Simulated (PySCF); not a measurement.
**Excited-state calculation, with input and output: B2O2**

The run: excited-state calculation of B2O2 (diboron dioxide), SMILES O=BB=O. Method and program: EOM-CCSD/6-31G*, RHF (PySCF 2.14.0).

The geometry comes from this level: PBE0-D4/def2-TZVP.

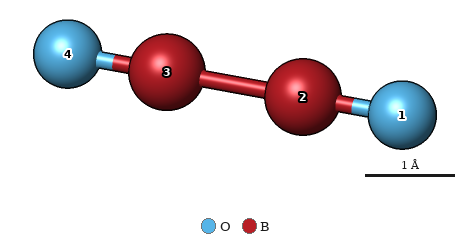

Figure 1. The structure as given in the input (ball-and-stick view, seen at a tilt; atoms are numbered from 1 in the order of the input).

### Key numbers

- outcome: converged
- total energy: −199.692285 hartree
- SCF energy: −199.182468 hartree
- correlation energy: −0.509817 hartree
- basis functions: 56
- T1 diagnostic: 0.024
- HOMO of the SCF reference: −14.52 eV
- LUMO of the SCF reference: 1.52 eV
- hardware: 1 thread of Arm Neoverse V1, 24 GiB of memory available, shared host
- wall time: 9.6 s
- peak memory: 0.2 GiB

### Remarks

The record of the run, not the program, notes: large T1 diagnostic.

### Input file (calc.py)
```python
import numpy
from pyscf import gto, cc

mol = gto.M(
    atom='''
O     -1.404237     0.868820     3.434861
B     -0.571264     0.353511     1.396734
B      0.570981    -0.353228    -1.396923
O      1.404501    -0.869123    -3.434672
''',
    charge=0,
    basis='6-31g*',
    verbose=4,
    max_memory=1860,
    spin=0,
    unit='bohr',
)

calc0 = mol.RHF()
calc0.conv_tol = 0.0001
calc0.kernel()

mycc = cc.CCSD(calc0, frozen=4)
mycc.kernel()
energy = mycc.e_tot
print(f'total energy: {energy:.8f} hartree')

e, vec = mycc.eomee_ccsd_singlet(nroots=3)
roots = numpy.atleast_1d(e) * 27.211386
print('EOM-EE-CCSD roots (eV)')
for i, w in enumerate(roots, 1):
    print('%3d %10.4f' % (i, w))
```

Launched with:
```bash
OMP_NUM_THREADS=1 python calc.py
```

### Output
```
PySCF version 2.14.0

[INPUT] num. atoms = 4
[INPUT] num. electrons = 26
[INPUT] charge = 0
[INPUT] spin (= nelec alpha-beta = 2S) = 0
[INPUT] symmetry False subgroup None
[INPUT] Mole.unit = bohr
[INPUT] Symbol           X                Y                Z      unit          X                Y                Z       unit  Magmom
[INPUT]  1 O     -0.743090219131   0.459759744392   1.817650163878 AA   -1.404237000000   0.868820000000   3.434861000000 Bohr   0.0
[INPUT]  2 B     -0.302299890219   0.187069965010   0.739119802517 AA   -0.571264000000   0.353511000000   1.396734000000 Bohr   0.0
[INPUT]  3 B      0.302150133068  -0.186920207859  -0.739219817010 AA    0.570981000000  -0.353228000000  -1.396923000000 Bohr   0.0
[INPUT]  4 O      0.743229921914  -0.459920085086  -1.817550149385 AA    1.404501000000  -0.869123000000  -3.434672000000 Bohr   0.0

nuclear repulsion = 66.7622150705361
number of shells = 24
number of NR pGTOs = 108
number of NR cGTOs = 56
basis = 6-31g*
ecp = {}

******** <class 'pyscf.scf.hf.RHF'> ********
method = RHF
initial guess = minao
damping factor = 0
level_shift factor = 0
DIIS = <class 'pyscf.scf.diis.CDIIS'>
diis_start_cycle = 1
diis_space = 8
diis_damp = 0
SCF conv_tol = 0.0001
SCF conv_tol_grad = None
SCF max_cycles = 50
direct_scf = True
direct_scf_tol = 1e-13
Set gradient conv threshold to 0.01
Initial guess from minao.
init E= -199.529029594519
  HOMO = -0.518864847421585  LUMO = -0.00748854345934413  gap/eV = 13.91526
cycle= 1 E= -198.9238235027  delta_E= 0.605  |g|= 1.01  |ddm|= 2.17
  HOMO = -0.446164399227499  LUMO = -0.00210731770855057  gap/eV = 12.08341
cycle= 2 E= -198.967725964719  delta_E= -0.0439  |g|= 1.05  |ddm|=  1.4
  HOMO = -0.54103529047369  LUMO = 0.0363663736438945  gap/eV = 15.71190
cycle= 3 E= -199.180764710091  delta_E= -0.213  |g|= 0.0553  |ddm|= 0.761
  HOMO = -0.532333147560503  LUMO = 0.0579194855222133  gap/eV = 16.06159
cycle= 4 E= -199.182332504005  delta_E= -0.00157  |g|= 0.0156  |ddm|= 0.104
  HOMO = -0.533793945666957  LUMO = 0.0555206092223067  gap/eV = 16.03607
cycle= 5 E= -199.182457410791  delta_E= -0.000125  |g|= 0.00475  |ddm|= 0.0348
  HOMO = -0.533476777355583  LUMO = 0.0556103319422805  gap/eV = 16.02988
cycle= 6 E= -199.182467726145  delta_E= -1.03e-05  |g|= 0.000932  |ddm|= 0.0101
  HOMO = -0.533639820724056  LUMO = 0.0557457660807324  gap/eV = 16.03800
Extra cycle  E= -199.182467968534  delta_E= -2.42e-07  |g|= 0.000434  |ddm|= 0.00107
converged SCF energy = -199.182467968534

******** <class 'pyscf.cc.ccsd.CCSD'> ********
CC2 = 0
CCSD nocc = 9, nmo = 52
frozen orbitals 4
max_cycle = 50
direct = 0
conv_tol = 1e-07
conv_tol_normt = 1e-05
diis_space = 6
diis_start_cycle = 0
diis_start_energy_diff = 1e+09
Init t2, MP2 energy = -199.688887350102  E_corr(MP2) -0.506419381567432
Init E_corr(CCSD) = -0.506419452501197
cycle = 1  E_corr(CCSD) = -0.485878701239483  dE = 0.0205407513  norm(t1,t2) = 0.0987368
cycle = 2  E_corr(CCSD) = -0.509375087160413  dE = -0.0234963859  norm(t1,t2) = 0.0378134
cycle = 3  E_corr(CCSD) = -0.506904897337017  dE = 0.00247018982  norm(t1,t2) = 0.0242031
cycle = 4  E_corr(CCSD) = -0.509661167694133  dE = -0.00275627036  norm(t1,t2) = 0.00760901
cycle = 5  E_corr(CCSD) = -0.509895710439684  dE = -0.000234542746  norm(t1,t2) = 0.00140764
cycle = 6  E_corr(CCSD) = -0.509850306027808  dE = 4.54044119e-05  norm(t1,t2) = 0.000511648
cycle = 7  E_corr(CCSD) = -0.509812449634999  dE = 3.78563928e-05  norm(t1,t2) = 0.000126872
cycle = 8  E_corr(CCSD) = -0.509817794535553  dE = -5.34490055e-06  norm(t1,t2) = 4.99372e-05
cycle = 9  E_corr(CCSD) = -0.50981917310981  dE = -1.37857426e-06  norm(t1,t2) = 2.25301e-05
cycle = 10  E_corr(CCSD) = -0.509817431803585  dE = 1.74130623e-06  norm(t1,t2) = 6.11509e-06
cycle = 11  E_corr(CCSD) = -0.509817569290986  dE = -1.37487402e-07  norm(t1,t2) = 1.43645e-06
cycle = 12  E_corr(CCSD) = -0.509817472469639  dE = 9.68213472e-08  norm(t1,t2) = 5.67829e-07
```

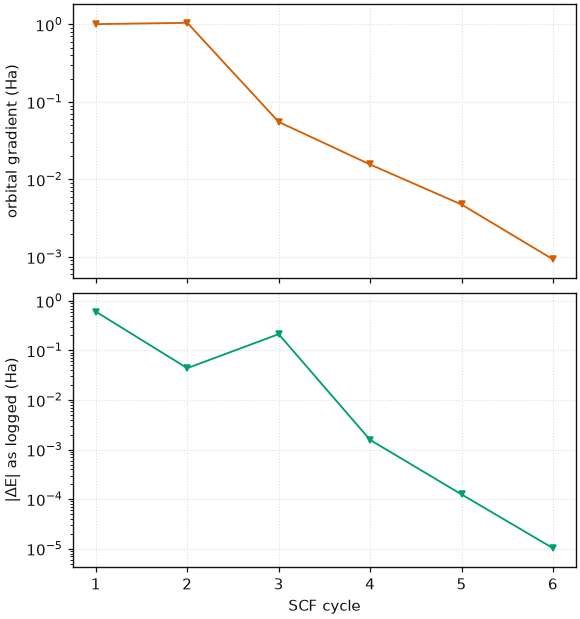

Figure 2. Convergence of the self-consistent field: orbital gradient and size of the energy change against the SCF cycle. The residual falls almost steadily, with no more than small rises.

```
CCSD converged
E(CCSD) = -199.692285441004  E_corr = -0.5098174724696389
total energy: -199.69228544 hartree

******** <class 'pyscf.cc.eom_rccsd.EOMEESinglet'> ********
max_space = 20
max_cycle = 50
conv_tol = 1e-07
partition = None
EOM-CCSD root 0 E = 0.267829471455077  qpwt = 0.935312  conv = True
EOM-CCSD root 1 E = 0.2703756297236134  qpwt = 0.922898  conv = True
EOM-CCSD root 2 E = 0.289961930921687  qpwt = 0.9392  conv = True
EOM-EE-CCSD roots (eV)
  1     7.2880
  2     7.3573
  3     7.8903
```

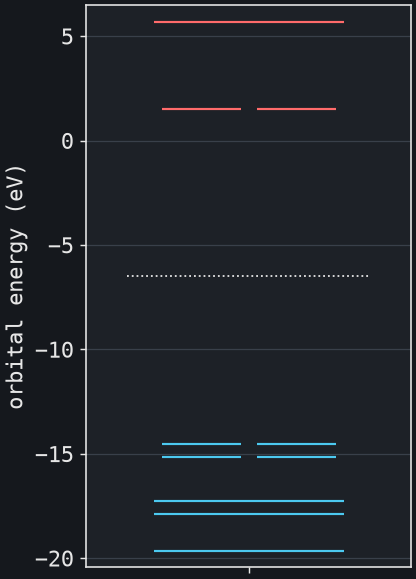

Figure 3. Orbital energies near the frontier (SCF reference); the dotted line parts filled from empty levels, and levels within 0.02 eV of each other stand side by side. Highest filled −14.52 eV, lowest empty 1.52 eV, 16.04 eV apart.
